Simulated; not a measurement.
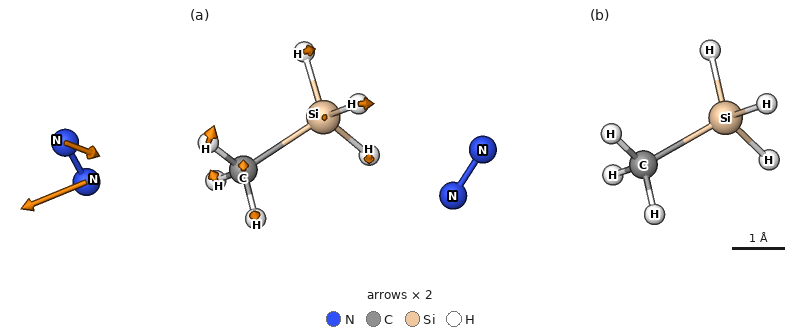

The structure of CH$_{6}$N$_{2}$Si (coarse preliminary run) before (left) and after (right) a relaxation, at one scale. The orange arrows give the displacements, magnified 2 times.

Style: ball-and-stick. Shown at a tilt.

Method: RKS PBE-D4/def2-SVP. Set-up: force threshold 0.03 eV/Å; at most 250 steps.

> Summarise the run.

Over 23 accepted moves (30 points after the start) the energy falls by 10.6 kJ/mol. The largest force component goes from 1.3 to 0.0028 eV/Å. The line search rejected the trial steps at points 7, 11, 13, 19, 22, 25, 27 of the run, counted from 0. The forces were under the threshold at step 5 (counted from 0), but the run went on from there. The atom that moves furthest after the best rigid fit is an N atom (0.71 Å). Largest moves by element: N 0.71 Å, H 0.21 Å, C 0.12 Å, Si 0.05 Å. Some distances before and after: H–Si 1.465 → 1.506 Å, C–H 1.087 → 1.109 Å, N–N 1.098 → 1.112 Å, C–Si 1.895 → 1.890 Å. The run took 22 s on 4 threads of Arm Neoverse V1, with other jobs on the host.

Limits of the set-up: the start holds two separate molecules, 2.6 Å apart at their closest, whose relative position is a soft coordinate.
